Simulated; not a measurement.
# Al(111) + 1 ML O (hollow) / vacuum / Al(111) under bias, part 2 of 2

Does a monolayer on one electrode make the current depend on the sign of the bias? Case: Al(111) + 1 ML O (hollow) / vacuum / Al(111).

unnamed code; plane-wave DFT, PBE, PAW files; relaxation of a short slab with its outermost layers held (the session's first sound run).

So far. Step 2 (Relaxing the junction's middle): The largest force component on a free atom ends at 0.0062 eV/Å, under the tolerance of 0.03, after 6 steps.

## 3. Current against voltage

This step: plane-wave DFT, PBE, PAW files; density and current solved under bias between two reservoirs (Landauer), middle relaxed in a short slab, bulk layers laid on.

System of this step: Al(111) + 1 ML O (hollow) / vacuum / Al(111). The cell holds 28 atoms: 27 Al and 1 O. Cell: a = 2.862 Å, b = 2.862 Å, c = 77.794 Å, α = 90.0°, β = 90.0°, γ = 120.0°. It derives from Al. Regions: left lead, 15 atoms (14 Al and 1 O); right lead, 13 atoms (13 Al). Vacuum lies along c.

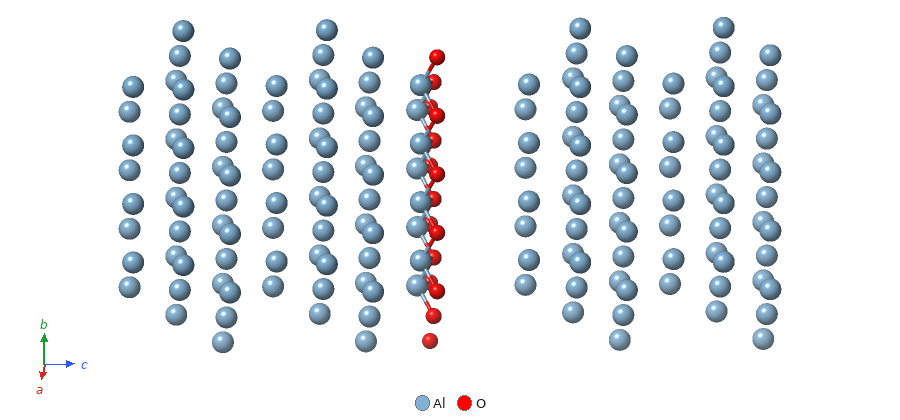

The cell of this step (aluminium light blue, oxygen red). Drawn is a stretch of 31 Å of the 64 Å that the atoms span along c, seen along the normal of the bc plane, with neighbouring cells across it. Bonds to atoms that aren't drawn are left out.

File input.yaml:

```yaml
crystal:
  lattice:
    - [2.862347037, 0.0, 0.0]
    - [-1.4311735185, 2.4788652485, 0.0]
    - [0.0, 0.0, 77.794041151]
  atoms:
    - { symbol: Al, position: [0.6666666667, 0.3333333333, 0.0899811849] }
    - { symbol: Al, position: [0.0, 0.0, 0.1200232875] }
    - { symbol: Al, position: [0.3333333333, 0.6666666667, 0.1500653902] }
    - { symbol: Al, position: [0.6666666667, 0.3333333333, 0.1801074928] }
    - { symbol: Al, position: [0.0, 0.0, 0.2101495955] }
    - { symbol: Al, position: [0.3333333333, 0.6666666667, 0.2401916981] }
    - { symbol: Al, position: [0.6666666667, 0.3333333333, 0.2702338007] }
    - { symbol: Al, position: [0.0, 0.0, 0.3002759034] }
    - { symbol: Al, position: [0.3333333333, 0.6666666667, 0.330318006] }
    - { symbol: Al, position: [0.6666666667, 0.3333333333, 0.3603601087] }
    - { symbol: Al, position: [0.0, 0.0, 0.3904022113] }
    - { symbol: Al, position: [0.3333333333, 0.6666666667, 0.4204443139] }
    - { symbol: Al, position: [0.6666666667, 0.3333333333, 0.450203787] }
    - { symbol: Al, position: [0.0, 0.0, 0.480877748] }
    - { symbol: O, position: [0.6666666667, 0.3333333333, 0.490489514] }
    - { symbol: Al, position: [0.0, 0.0, 0.5489026445] }
    - { symbol: Al, position: [0.3333333333, 0.6666666667, 0.5795556861] }
    - { symbol: Al, position: [0.6666666667, 0.3333333333, 0.6095977887] }
    - { symbol: Al, position: [0.0, 0.0, 0.6396398913] }
    - { symbol: Al, position: [0.3333333333, 0.6666666667, 0.669681994] }
    - { symbol: Al, position: [0.6666666667, 0.3333333333, 0.6997240966] }
    - { symbol: Al, position: [0.0, 0.0, 0.7297661993] }
    - { symbol: Al, position: [0.3333333333, 0.6666666667, 0.7598083019] }
    - { symbol: Al, position: [0.6666666667, 0.3333333333, 0.7898504045] }
    - { symbol: Al, position: [0.0, 0.0, 0.8198925072] }
    - { symbol: Al, position: [0.3333333333, 0.6666666667, 0.8499346098] }
    - { symbol: Al, position: [0.6666666667, 0.3333333333, 0.8799767125] }
    - { symbol: Al, position: [0.0, 0.0, 0.9100188151] }
kpoints:
  mp_grid: { grid: [8, 8, 1] }
hamiltonian:
  xc: pbe
scf:
  occupations: { method: fermi_dirac, width: 0.1 }
  max_iter: 80
output:
  current_voltage:
    leads: [[4, 5], [22, 23]]
    bias: [0.5, -0.5, 1.0, -1.0]
    kmesh: [18, 18]
    de: 0.036
    electrode_ends: [14, 15]
  write_potential: true
  write_density: true
  volumetric_format: npy
  elf: true
```

Started as:

```bash
$ dft run input.yaml --threads 8 --pin off --max-ram 14336MiB --backend cpu --events-out ev --progress --plain --runs-dir out
```

Numbers of over 12 decimals in the logs are rounded to 6 here.

What it wrote:

```text
[...]
Crystal: 28 atoms, lattice volume = 551.978 Å³
Basis set: ecut = 420 eV, 10831 PW (Γ)
Bands: 72, of which v1, the nominal top of the filled ones, is band 44 counted from 1 (43 counted from 0)
Symmetry: 6 space group operations
[...]
k-points: 10 of 64 (time reversal used)
[...]
SCF iter   1: F=—  HF=-15081.287999 eV  |F-HF|=—  |Δ(HF+E_count)|=         —  Δρ=7.73e-3  dr2=3.04e2  ethr=1.77e-3  ⟨swp⟩=11.5  Hψ=4586  notcnv=0  defer=40
[...]
SCF iter   8: F=-15080.638516 eV  HF=-15080.638516 eV  |F-HF|=4.79e-9  |Δ(HF+E_count)|=   1.83e-8  Δρ=6.84e-7  dr2=9.02e-9  ethr=1.15e-10  ⟨swp⟩=12.3  Hψ=1573  notcnv=0
the search or the solves at the SCF's close seem to have found levels that the self-consistency loop had missed (the run counts 1). By its estimate they hold under 1e-12 electrons; where the run keeps them, the occupations were computed again with them
SCF 1 converged in 8 iterations: F = -15080.638516 eV  dr2 = 9.02e-9
[...]
bias +0 V, iteration  1: dr2 3.68e-2 eV, mean Fermi level 5.7917 eV
bias +0 V, iteration  2: dr2 4.41e-4 eV, mean Fermi level 5.7933 eV
bias +0 V, iteration  3: dr2 3.53e-5 eV, mean Fermi level 5.7935 eV
bias +0 V, iteration  4: dr2 1.15e-6 eV, mean Fermi level 5.7936 eV
bias +0 V, iteration  5: dr2 6.73e-8 eV, mean Fermi level 5.7936 eV
bias +0.5 V, iteration  1: dr2 2.04e2 eV, mean Fermi level 5.7737 eV
bias +0.5 V, iteration  2: dr2 8.00e0 eV, mean Fermi level 5.7851 eV
bias +0.5 V, iteration  3: dr2 1.86e-2 eV, mean Fermi level 5.7892 eV
bias +0.5 V, iteration  4: dr2 3.65e-4 eV, mean Fermi level 5.7891 eV
bias +0.5 V, iteration  5: dr2 2.41e-5 eV, mean Fermi level 5.7889 eV
bias +0.5 V, iteration  6: dr2 9.44e-6 eV, mean Fermi level 5.7888 eV
bias +0.5 V, iteration  7: dr2 1.36e-6 eV, mean Fermi level 5.7889 eV
bias +0.5 V, iteration  8: dr2 2.36e-7 eV, mean Fermi level 5.7890 eV
bias +0.5 V, iteration  9: dr2 1.28e-8 eV, mean Fermi level 5.7890 eV
bias -0.5 V, iteration  1: dr2 4.97e-4 eV, mean Fermi level 5.7978 eV
bias -0.5 V, iteration  2: dr2 1.84e-5 eV, mean Fermi level 5.7993 eV
bias -0.5 V, iteration  3: dr2 1.38e-6 eV, mean Fermi level 5.7997 eV
bias -0.5 V, iteration  4: dr2 1.59e-7 eV, mean Fermi level 5.7998 eV
bias -0.5 V, iteration  5: dr2 1.32e-8 eV, mean Fermi level 5.7999 eV
bias +1 V, iteration  1: dr2 1.60e-3 eV, mean Fermi level 5.7803 eV
bias +1 V, iteration  2: dr2 7.09e-5 eV, mean Fermi level 5.7829 eV
bias +1 V, iteration  3: dr2 4.17e-6 eV, mean Fermi level 5.7833 eV
bias +1 V, iteration  4: dr2 9.76e-7 eV, mean Fermi level 5.7836 eV
bias +1 V, iteration  5: dr2 4.32e-8 eV, mean Fermi level 5.7836 eV
bias -1 V, iteration  1: dr2 1.65e-3 eV, mean Fermi level 5.8028 eV
bias -1 V, iteration  2: dr2 3.50e-5 eV, mean Fermi level 5.8044 eV
bias -1 V, iteration  3: dr2 4.27e-6 eV, mean Fermi level 5.8048 eV
bias -1 V, iteration  4: dr2 8.15e-7 eV, mean Fermi level 5.8050 eV
bias -1 V, iteration  5: dr2 1.45e-7 eV, mean Fermi level 5.8050 eV
bias -1 V, iteration  6: dr2 7.38e-9 eV, mean Fermi level 5.8051 eV
transmission: 158 of 1480 steps passed
transmission: 302 of 1480 steps passed
[...]
transmission: 1480 of 1480 steps passed
[...]
SCF converged after 8 iterations
Free energy (F): -15080.638516 eV
[...]
Internal energy: -15080.261659 eV  (E = F + TS)
E sigma→0 (E₀):  -15080.450087 eV
Entropy (-TS):   -0.376857 eV (-13.459 meV/atom)
Fermi energy:    5.794402 eV
[...]
--- Band table (eV; the first three rows and the last of 10) ---
  k-point 0: bands = [... 40 lower, 6.6180, 7.0206, 7.6594, 8.1048, 8.6264, 9.0842, 9.3789, 9.8692, ... 24 higher]
  k-point 1: bands = [... 40 lower, 6.9807, 7.3507, 8.0292, 8.4250, 9.0034, 9.3988, 9.7550, 10.1884, ... 24 higher]
  k-point 2: bands = [... 40 lower, 7.5018, 7.6479, 7.8805, 8.0055, 8.1730, 8.2346, 8.3181, 8.3902, ... 24 higher]
  k-point 9: bands = [... 40 lower, 4.6054, 4.6600, 4.6621, 4.7818, 4.8125, 4.8376, 4.9755, 5.0604, ... 24 higher]
--- Current–voltage curve ---
  leads      : [4, 5] from 7.00 to 32.71 and [22, 23] from 45.09 to 70.79 Å, reservoirs outside 23.36 and 54.43
  electrodes : end at 38.16 and 42.70 Å
  density    : 116 bands, filled at a thermal energy of 1.000e-1 eV; current at 300 K
  bias (V)   current (A)   every other point   every other energy   edges, levels   drop (V)   electrons moved   misfit (meV)   iterations
        +0      0.0000e0            0.0000e0             0.0000e0        0.0000e0     +0.000            0.00e0           21.1   5
      +0.5     3.2177e-7           3.1980e-7            3.2177e-7       1.0122e-9     +0.496           6.97e-3           21.1   9
      -0.5    -3.0997e-7          -3.0248e-7           -3.1018e-7      3.3024e-10     -0.497          -7.03e-3           19.6   5
        +1     6.6569e-7           6.5978e-7            6.6560e-7      4.8143e-10     +0.993           1.40e-2           21.1   5
        -1    -5.9418e-7          -5.8827e-7           -5.9480e-7       2.1333e-9     -0.994          -1.41e-2           19.7   6
  At 0 V the conductance is 6.3507e-7 S, 8.9505e12 S/m².
```

Wall time 2.7 min (8 threads of Arm Neoverse V2, shared host); peak memory 2.8 GiB; 18 min of CPU time.

The column dr2 measures how far the density is from self-consistency, as an energy; F and HF (Harris–Foulkes) agree once it is small.

This run has no spin polarisation although its electron count is odd.

This step gave:

```
free energy                               : -15080.6385 eV
energy at zero smearing                   : -15080.4501 eV
Fermi energy                              : 5.794 eV
conductance at 0 V                        : 8.95e12 S/m²
conductance at 0 V per cell               : 0.008197 G₀
current at 0.5 V                          : 3.22e-7 A
voltage drop at 0.5 V                     : 0.4965 V
current at -0.5 V                         : -3.10e-7 A
voltage drop at -0.5 V                    : -0.4970 V
current at 1 V                            : 6.66e-7 A
voltage drop at 1 V                       : 0.9932 V
current at -1 V                           : -5.94e-7 A
voltage drop at -1 V                      : -0.9943 V
cell area                                 : 7.095 Å²
I/V at the lowest positive bias, per cell : 0.008306 G₀
```

Cell area 7.095 Å². The current through one cell, I by bias:

| bias (V) | current through one cell, I (μA) |
| --- | --- |
| -1.000 | -0.594 |
| -0.500 | -0.310 |
| 0.000 | 0 |
| 0.500 | 0.322 |
| 1.000 | 0.666 |

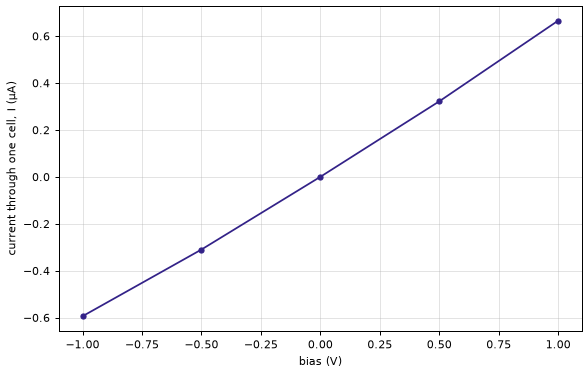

Current through one cell, I against bias.

Curves for up to five of the biases; the window between the two Fermi levels is ±V/2. The transmission per spin, zone mean by energy, zero at the mean Fermi level; read off at these points:

| energy (eV) | 0 V | 0.5 V | -0.5 V | 1 V | -1 V |
| --- | --- | --- | --- | --- | --- |
| -0.60 | - | - | - | 0.00644 | 0.00552 |
| -0.40 | - | 0.00676 | 0.00664 | 0.00707 | 0.00624 |
| -0.20 | 0.00713 | 0.00834 | 0.00762 | 0.00805 | 0.00723 |
| -0.07 | 0.00760 | 0.00770 | 0.0161 | 0.00800 | 0.00736 |
| 0.00 | 0.00799 | 0.00796 | 0.00752 | 0.00828 | 0.00822 |
| 0.04 | 0.0105 | 0.00815 | 0.00761 | 0.00842 | 0.00790 |
| 0.20 | 0.00852 | 0.00896 | 0.00821 | 0.00919 | 0.00907 |
| 0.40 | - | 0.00969 | 0.00916 | 0.00983 | 0.00868 |
| 0.47 | - | 0.0108 | 0.00945 | 0.0103 | 0.00895 |
| 0.60 | - | - | - | 0.0110 | 0.0103 |

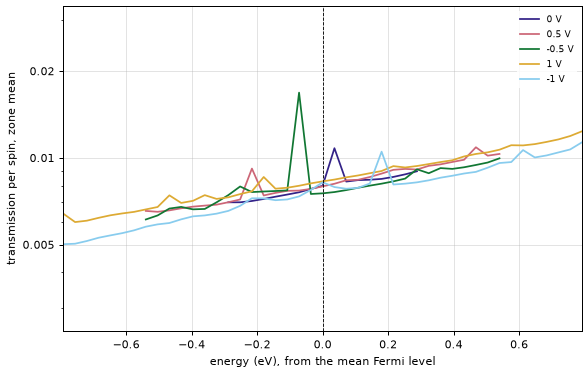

Transmission per spin, zone mean against energy.

Table of open channels of the leads at 0 V, zone mean by energy, zero at the Fermi level:

| energy (eV) | channels left | channels right |
| --- | --- | --- |
| -0.288 | 1.28 | 1.28 |
| -0.252 | 1.28 | 1.28 |
| -0.216 | 1.28 | 1.28 |
| -0.180 | 1.28 | 1.28 |
| -0.144 | 1.35 | 1.35 |
| -0.108 | 1.32 | 1.32 |
| -0.072 | 1.32 | 1.32 |
| -0.036 | 1.32 | 1.32 |
| 0.000 | 1.34 | 1.34 |
| 0.036 | 1.37 | 1.37 |
| 0.072 | 1.37 | 1.37 |
| 0.108 | 1.37 | 1.37 |
| 0.144 | 1.37 | 1.37 |
| 0.180 | 1.30 | 1.30 |
| 0.216 | 1.37 | 1.37 |
| 0.252 | 1.37 | 1.37 |
| 0.288 | 1.41 | 1.43 |

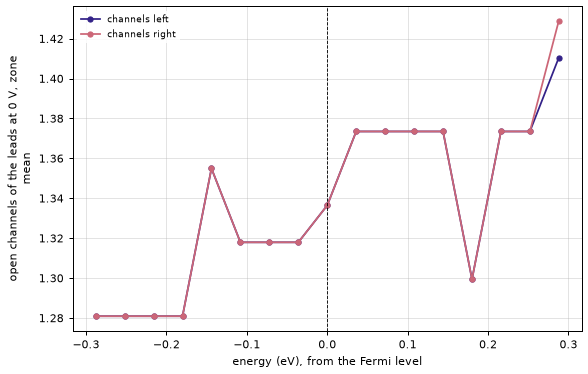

Open channels of the leads at 0 V, zone mean against energy.

The Hartree potential energy less that at 0 V, planar mean by z:

| z (Å) | 0.5 V (eV) | -0.5 V (eV) | 1 V (eV) | -1 V (eV) |
| --- | --- | --- | --- | --- |
| 0 | -0.0115 | -0.00386 | -0.0177 | -0.00121 |
| 10 | 0.246 | -0.243 | 0.491 | -0.488 |
| 20 | 0.245 | -0.240 | 0.489 | -0.481 |
| 30 | 0.244 | -0.243 | 0.488 | -0.487 |
| 40 | -0.0297 | 0.0356 | -0.0568 | 0.0745 |
| 50 | -0.253 | 0.255 | -0.508 | 0.509 |
| 60 | -0.254 | 0.256 | -0.509 | 0.511 |
| 70 | -0.254 | 0.257 | -0.510 | 0.512 |

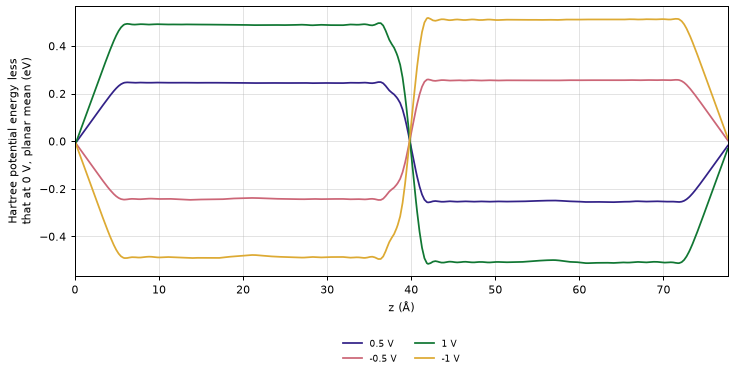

Hartree potential energy less that at 0 V, planar mean against z.

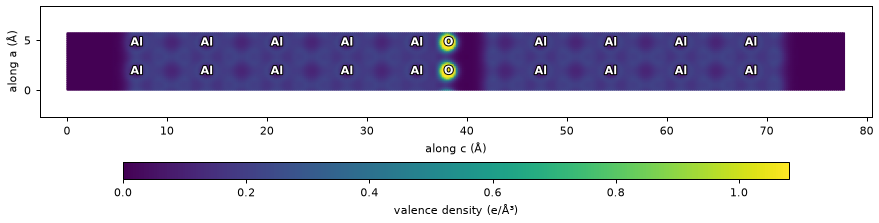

Valence density in the ca plane at fractional y = 0.333, with atoms of Al and O within 0.2 Å of it. It is the smooth field of the valence electrons, not physical close to the nuclei.

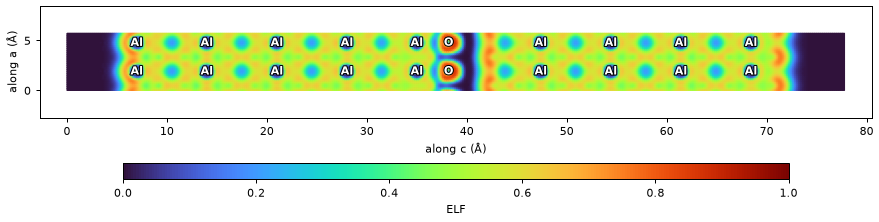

ELF in the ca plane at fractional y = 0.333, with atoms of Al and O within 0.2 Å of it. It is the smooth field of the valence electrons, not physical close to the nuclei.

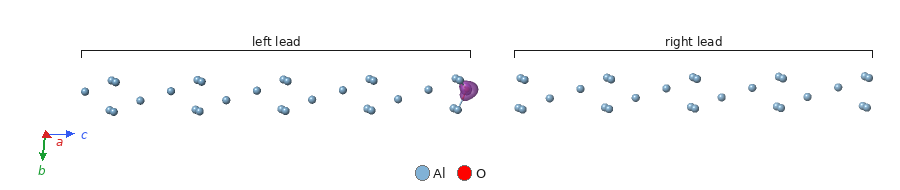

Surface of ELF = 0.79. Bonds to atoms that aren't drawn are left out.

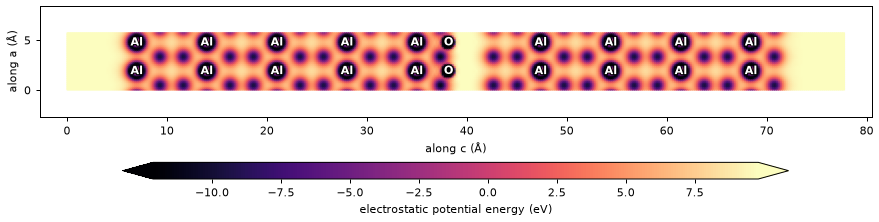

Electrostatic potential energy in the ca plane at fractional y = 0.333, with atoms of Al and O within 0.2 Å of it. With pseudopotentials it is smooth inside the atoms' cores, unlike the true potential.

The biased cycles converged, and the potential of a lead differs from one period to the next by at most 21 meV, within some hundredths of an eV as wanted.

By hand: at 1 V the transmission averages 0.00844 per spin between −V/2 and V/2, so I ≈ G0 T V = 7.748×10⁻⁵ S × 0.00844 × 1 V = 6.5e-7 A, against 6.7e-7 A from the program's sum.

## 4. Slope of the curve

This step: plane-wave DFT, PBE, PAW files; density and current solved under bias between two reservoirs (Landauer), differences of the sweep.

The dI/dV by differences by bias:

| bias (V) | dI/dV by differences (G0 a cell) |
| --- | --- |
| -0.750 | 0.00734 |
| -0.250 | 0.00800 |
| 0.250 | 0.00831 |
| 0.750 | 0.00888 |

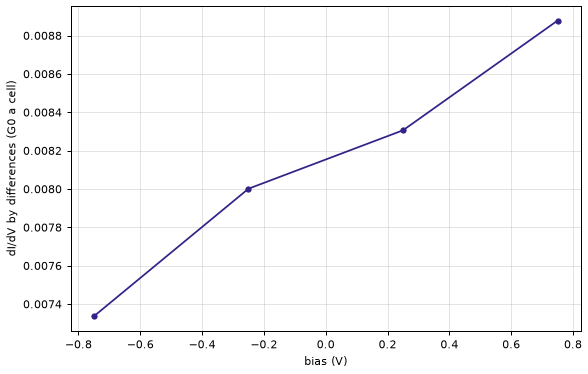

dI/dV by differences against bias.

Rectification, by row:

| \|V\| (V) | I(+V) / \|I(-V)\| |
| --- | --- |
| 0.5 | 1.038 |
| 1 | 1.12 |

## 5. Summary of results

| Property | Result |
| --- | --- |
| conductance at 0 V | 9.0e12 S/m² |
| current density at -1 V | -8.37e12 A/m² |
| current density at -0.5 V | -4.37e12 A/m² |
| current density at 0.5 V | 4.53e12 A/m² |
| current density at 1 V | 9.38e12 A/m² |
| voltage drop at 1 V | 0.993 V |

What this shows: The junction passes 9.4e12 A/m² at 1 V and has a conductance of 9.0e12 S/m² at 0 V. With 0.0082 G0 per surface cell the junction is in the tunnelling regime. 99.3 % of the bias falls between the cuts in the two leads at 1 V, the rest at the reservoirs. From 0.5 to 1 V in size, I/V changes by a factor of 1.0 on the positive branch (near linear) and 0.96 on the negative one (near linear). At ±1 V the current is 1.1 times larger when the lower lead has the higher Fermi level, and the half mesh gives the same sense (1.1). On every other k-point the current differs by up to 2.4 % (at -0.5 V), a sign, though no proof, that the mesh serves. After relaxation the O layer stands 0.75 Å over the lower face and 4.5 Å under the upper one. A full monolayer in a 1×1 cell is an idealisation; many of these adsorbates order at lower coverage.

[Logs are printed without paths, hosts, clocks, repeated set-up lines and the standing remarks that a program may print on its own settings, such as how far it seeks lower states.]

[Hosts, paths, dates, database ids (printed as entryN), source tags and the programs' standing remarks are cut or masked in the printed files.]
